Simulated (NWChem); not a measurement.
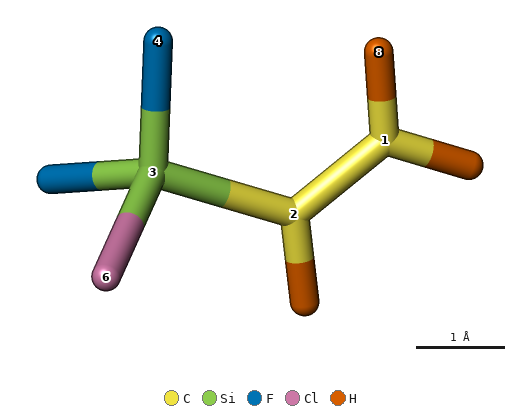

*The input geometry (stick view, seen at a tilt; atoms are numbered from 1 in the order of the input).*

Bond lengths as drawn: Cl–Si 2.03 Å, C–C 1.33 Å, C–H 1.09 Å, C–Si 1.83 Å and F–Si 1.58 Å.

Energy and gradient calculation, with input and output: C2H3ClF2Si (part 1 of 2)

The run: energy and gradient calculation of C2H3ClF2Si, SMILES C=C[Si](F)(F)Cl. Method and program: HF/3-21G, RHF (NWChem 7.3.0).

The geometry comes from this level: PBE0-D4/def2-TZVP.

### Input
```
start job
title "C2H3ClF2Si hf"
memory 2200 mb
charge 0

geometry noautosym nocenter noautoz
  C    -0.951700   -1.238800   -0.130400
  C    -0.274300   -0.226300   -0.665200
  Si    0.813500    0.847000    0.337800
  F     0.817300    0.355800    1.840700
  F     2.309200    0.797100   -0.171300
  Cl    0.236600    2.789600    0.300800
  H    -1.600800   -1.872100   -0.727500
  H    -0.885800   -1.476700    0.926700
  H    -0.375400   -0.021700   -1.728500
end

basis "ao basis" spherical bse
  * library 3-21G
end

scf
  nopen 0
  rhf
  thresh 1e-08
  maxiter 80
end

task scf gradient
```

Machine: 1 thread of Intel Xeon (Granite Rapids), 192 GiB of memory available, shared host.

Run as:
```bash
nwchem job.nw > job.out
```

### Output
```
Northwest Computational Chemistry Package (NWChem) 7.3.0
             --------------------------------------------------------

           Job information
           ---------------

    nwchem branch   = 7.3.0
    use scalapack   = T
    input           = job.nw
    prefix          = job.
    data base       = ./job.db
    status          = startup
    nproc           =        1

           Memory information
           ------------------

    heap     =     72089600 doubles =      550.0 Mbytes
    stack    =     72089597 doubles =      550.0 Mbytes
    global   =    144179200 doubles =     1100.0 Mbytes (distinct from heap & stack)
    total    =    288358397 doubles =     2200.0 Mbytes
    verify   = yes
    hardfail = no

           Directory information
           ---------------------

  0 permanent = .
  0 scratch   = .

                                NWChem Input Module
                                -------------------

                                   C2H3ClF2Si hf
                                   -------------

 Scaling coordinates for geometry "geometry" by  1.889725989
 (inverse scale =  0.529177249)

                             Geometry "geometry" -> ""
                             -------------------------

 Output coordinates in angstroms (scale by  1.889725989 to convert to a.u.)

  No.       Tag          Charge          X              Y              Z
 ---- ---------------- ---------- -------------- -------------- --------------
    1 C                    6.0000    -0.95170000    -1.23880000    -0.13040000
    2 C                    6.0000    -0.27430000    -0.22630000    -0.66520000
    3 Si                  14.0000     0.81350000     0.84700000     0.33780000
    4 F                    9.0000     0.81730000     0.35580000     1.84070000
    5 F                    9.0000     2.30920000     0.79710000    -0.17130000
    6 Cl                  17.0000     0.23660000     2.78960000     0.30080000
    7 H                    1.0000    -1.60080000    -1.87210000    -0.72750000
    8 H                    1.0000    -0.88580000    -1.47670000     0.92670000
    9 H                    1.0000    -0.37540000    -0.02170000    -1.72850000

      Atomic Mass
      -----------

      C                 12.000000
      Si                27.976930
      F                 18.998400
      Cl                34.968850
      H                  1.007825

 Effective nuclear repulsion energy (a.u.)     375.5345693830

            Nuclear Dipole moment (a.u.)
            ----------------------------
        X                 Y               Z
 ---------------- ---------------- ----------------
    62.9877797336   108.6520633846    35.0818181150

            XYZ format geometry
            -------------------
     9
 geometry
 C                    -0.95170000    -1.23880000    -0.13040000
 C                    -0.27430000    -0.22630000    -0.66520000
 Si                    0.81350000     0.84700000     0.33780000
 F                     0.81730000     0.35580000     1.84070000
 F                     2.30920000     0.79710000    -0.17130000
 Cl                    0.23660000     2.78960000     0.30080000
 H                    -1.60080000    -1.87210000    -0.72750000
 H                    -0.88580000    -1.47670000     0.92670000
 H                    -0.37540000    -0.02170000    -1.72850000

 ==============================================================================
                                internuclear distances
 ------------------------------------------------------------------------------
       center one      |      center two      | atomic units |  angstroms
 ------------------------------------------------------------------------------
    2 C                |   1 C                |     2.51414  |     1.33043
    3 Si               |   2 C                |     3.45427  |     1.82792
    4 F                |   3 Si               |     2.98792  |     1.58114
    5 F                |   3 Si               |     2.98720  |     1.58076
    6 Cl               |   3 Si               |     3.83008  |     2.02679
    7 H                |   1 C                |     2.05184  |     1.08578
    8 H                |   1 C                |     2.05138  |     1.08554
    9 H                |   2 C                |     2.05511  |     1.08752
 ------------------------------------------------------------------------------
                         number of included internuclear distances:          8
 ==============================================================================

 ==============================================================================
                                 internuclear angles
 ------------------------------------------------------------------------------
        center 1       |       center 2       |       center 3       |  degrees
 ------------------------------------------------------------------------------
    2 C                |   1 C                |   7 H                |   121.82
    2 C                |   1 C                |   8 H                |   121.82
    7 H                |   1 C                |   8 H                |   116.36
    1 C                |   2 C                |   3 Si               |   121.96
    1 C                |   2 C                |   9 H                |   119.27
    3 Si               |   2 C                |   9 H                |   118.77
    2 C                |   3 Si               |   4 F                |   109.91
    2 C                |   3 Si               |   5 F                |   111.58
    2 C                |   3 Si               |   6 Cl               |   112.54
    4 F                |   3 Si               |   5 F                |   107.10
    4 F                |   3 Si               |   6 Cl               |   108.41
    5 F                |   3 Si               |   6 Cl               |   107.08
 ------------------------------------------------------------------------------
                            number of included internuclear angles:         12
 ==============================================================================

 Summary of "ao basis" -> "" (spherical)
 ------------------------------------------------------------------------------
       Tag                 Description            Shells   Functions and Types
 ---------------- ------------------------------  ------  ---------------------
 *                           3-21G                    on all atoms

                      Basis "ao basis" -> "ao basis" (spherical)
                      -----
  [basis functions not shown]

 Summary of "ao basis" -> "ao basis" (spherical)
 ------------------------------------------------------------------------------
       Tag                 Description            Shells   Functions and Types
 ---------------- ------------------------------  ------  ---------------------
 C                           3-21G                   5        9   3s2p
 Si                          3-21G                   7       13   4s3p
 F                           3-21G                   5        9   3s2p
 Cl                          3-21G                   7       13   4s3p
 H                           3-21G                   2        2   2s

                                 NWChem SCF Module
                                 -----------------

                                   C2H3ClF2Si hf

  ao basis        = "ao basis"
  functions       =    68
  atoms           =     9
  closed shells   =    32
  open shells     =     0
  charge          =   0.00
  wavefunction    = RHF
  input vectors   = atomic
  output vectors  = ./job.movecs
  use symmetry    = F
  symmetry adapt  = F

 Summary of "ao basis" -> "ao basis" (spherical)
 ------------------------------------------------------------------------------
       Tag                 Description            Shells   Functions and Types
 ---------------- ------------------------------  ------  ---------------------
 C                           3-21G                   5        9   3s2p
 Si                          3-21G                   7       13   4s3p
 F                           3-21G                   5        9   3s2p
 Cl                          3-21G                   7       13   4s3p
 H                           3-21G                   2        2   2s

 Forming initial guess at       0.0s

      Superposition of Atomic Density Guess
      -------------------------------------

 Sum of atomic energies:       -1018.74830951

      Non-variational initial energy
      ------------------------------

 Total energy =   -1020.802247
 1-e energy   =   -2158.989600
 2-e energy   =     762.652783
 HOMO         =      -0.338109
 LUMO         =       0.001288

 Starting SCF solution at       0.2s

 ----------------------------------------------
         Quadratically convergent ROHF

 Convergence threshold     :          1.000E-08
 Maximum no. of iterations :           80
 Final Fock-matrix accuracy:          1.000E-10
 ----------------------------------------------

              iter       energy          gnorm     gmax       time
             ----- ------------------- --------- --------- --------
                 1    -1019.6477488681  1.09D+00  2.66D-01      0.4
                 2    -1019.7181763710  3.39D-01  9.54D-02      0.9
                 3    -1019.7250245813  1.43D-02  2.94D-03      1.5
                 4    -1019.7250477876  8.37D-05  1.69D-05      2.6
                 5    -1019.7250477887  4.12D-09  1.24D-09      4.7

       Final RHF  results
       ------------------

         Total SCF energy =  -1019.725047788715
      One-electron energy =  -2159.599346814390
      Two-electron energy =    764.339729642653
 Nuclear repulsion energy =    375.534569383023

        Time for solution =      4.5s

             Final eigenvalues
             -----------------

              1
    1 -104.1178
    2  -68.4718
    3  -26.1829
    4  -26.1801
    5  -11.2322
    6  -11.2094
    7  -10.5154
    8   -7.9786
    9   -7.9743
   10   -7.9742
   11   -6.2651
   12   -4.3632
   13   -4.3618
   14   -4.3606
   15   -1.6234
   16   -1.5994
   17   -1.1416
   18   -1.0856
   19   -0.8461
   20   -0.7794
   21   -0.7178
   22   -0.7086
   23   -0.6973
   24   -0.6676
   25   -0.6532
   26   -0.6442
   27   -0.6223
   28   -0.5672
   29   -0.5114
   30   -0.4950
   31   -0.4843
   32   -0.4281
   33    0.1045
   34    0.1967
   35    0.2047
   36    0.2648
   37    0.2734
   38    0.2859
   39    0.3105
   40    0.3907
   41    0.4145
   42    0.4871

                       ROHF Final Molecular Orbital Analysis
                       -------------------------------------

 Vector   17  Occ=2.000000D+00  E=-1.141623D+00
              MO Center=  3.0D-01,  2.4D+00,  2.9D-01, r^2= 1.2D+00
   Bfn.  Coefficient  Atom+Function         Bfn.  Coefficient  Atom+Function
  ----- ------------  ---------------      ----- ------------  ---------------
    55      0.530133  6 Cl s                 59      0.523467  6 Cl s
    51     -0.437065  6 Cl s

 Vector   18  Occ=2.000000D+00  E=-1.085581D+00
              MO Center= -5.8D-01, -6.3D-01, -3.6D-01, r^2= 1.5D+00
   Bfn.  Coefficient  Atom+Function         Bfn.  Coefficient  Atom+Function
  ----- ------------  ---------------      ----- ------------  ---------------
    15      0.391039  2 C  s                  6      0.370696  1 C  s
     2      0.180215  1 C  s                 11      0.165592  2 C  s
     1     -0.164187  1 C  s                 10     -0.164021  2 C  s

 Vector   19  Occ=2.000000D+00  E=-8.460857D-01
              MO Center= -1.8D-01, -3.3D-01, -1.6D-01, r^2= 3.5D+00
   Bfn.  Coefficient  Atom+Function         Bfn.  Coefficient  Atom+Function
  ----- ------------  ---------------      ----- ------------  ---------------
    15     -0.380722  2 C  s                  6      0.376403  1 C  s
    24     -0.243266  3 Si s                 20      0.151861  3 Si s

 Vector   20  Occ=2.000000D+00  E=-7.794141D-01
              MO Center=  7.4D-01,  2.6D-01,  4.5D-01, r^2= 4.1D+00
   Bfn.  Coefficient  Atom+Function         Bfn.  Coefficient  Atom+Function
  ----- ------------  ---------------      ----- ------------  ---------------
    24      0.282121  3 Si s                 40     -0.270696  4 F  pz
    36     -0.251560  4 F  pz                47     -0.214998  5 F  px
    15     -0.212438  2 C  s                 43     -0.200487  5 F  px
    37     -0.172188  4 F  s                  6      0.166471  1 C  s
    20     -0.153977  3 Si s
```

Timing: the NWChem run behind this (9 atoms in its input) took 7.2 s of wall time on one thread of Intel Xeon 6975P-C (Granite Rapids). The machine was shared, so the time is rough.
